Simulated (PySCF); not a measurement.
## Single-point calculation of AlB2H2F

AlB2H2F, computed with RKS PBE0-D4/def2-TZVPP, density fitting (PySCF 2.14.0).

The geometry comes from this level: PBE0-D4/def2-TZVP.

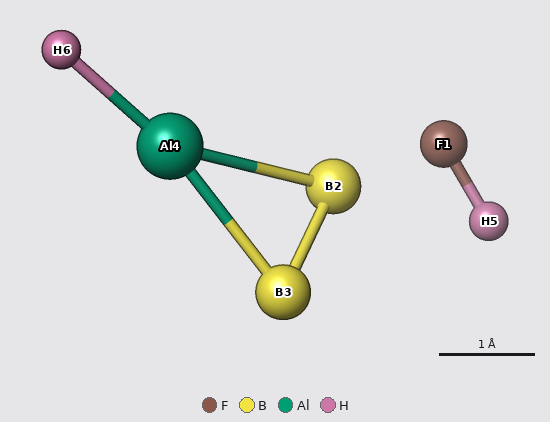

The input geometry (ball-and-stick view, seen at a tilt; atoms are numbered from 1 in the order of the input). Sticks mark near contacts. Bond lengths as drawn: Al–B 1.96 to 2.09 Å, Al–H 1.59 Å, B–B 1.51 Å and F–H 0.94 Å.

**Input file**
```python
import json, numpy as np
from pyscf import gto, scf, dft, mp, cc
EV, BOHR = 27.211386245988, 0.529177210903
mol = gto.M(atom="""
F -0.626289 -2.467335 0.816871
B -0.378444 -0.855903 0.620700
B 0.404916 0.351768 1.085713
Al -0.820758 0.953921 -0.316477
H -0.010558 -2.615486 1.513337
H -1.657753 1.774510 -1.385360
""", basis="def2-tzvpp", charge=0, spin=0, max_memory=4335, verbose=0)
def mean_field(mol, dm=None):
    mf = dft.RKS(mol, xc="pbe0").density_fit()
    mf.conv_tol = 1e-9; mf.grids.level = 4
    mf.kernel(dm0=dm)
    if not mf.converged: mf = mf.newton().run(mf.mo_coeff, mf.mo_occ)
    assert mf.converged
    return mf
def d4(mol):
    from pyscf.dispersion.dftd4 import DFTD4Dispersion
    real = gto.M(atom=[(mol.atom_pure_symbol(i), mol.atom_coord(i)) for i in range(6)], unit='B', charge=mol.charge, spin=None, basis='def2-svp', verbose=0)
    r = DFTD4Dispersion(real, xc="pbe0", atm=True).get_dispersion(grad=True); return r["energy"], r["gradient"]
def energy_and_gradient(mol, dm=None):
    mf = mean_field(mol, dm); e, g = d4(mol)
    return mf, (mf.e_tot + e) * EV, (mf.nuc_grad_method().kernel()[:6] + g) * EV / BOHR
out = {}
mf = mean_field(mol); e = d4(mol)[0]
out.update(energy=(mf.e_tot + e) * EV, converged=True, dispersion=e * EV)
out['s2'] = mf.spin_square()[0]; out['nelec'] = mol.nelec
print(f"Total energy {out['energy']:.6f} eV, <S^2> {out['s2']:.4f}")
json.dump(out, open("out.json", "w"), default=float)
```

Run on 2 threads of AMD EPYC, 23 GiB of memory available, shared host.

Launch command:
```bash
OMP_NUM_THREADS=2 python run.py
```

**Output**
```
Total energy -10687.498943 eV, <S^2> 0.0000
```

**Summary**

- outcome: converged
- total energy: −10687.4989 eV
- dispersion energy: −0.0861 eV
- wall time: 7.6 s (CPU time 14 s)
- peak memory: 0.61 GiB
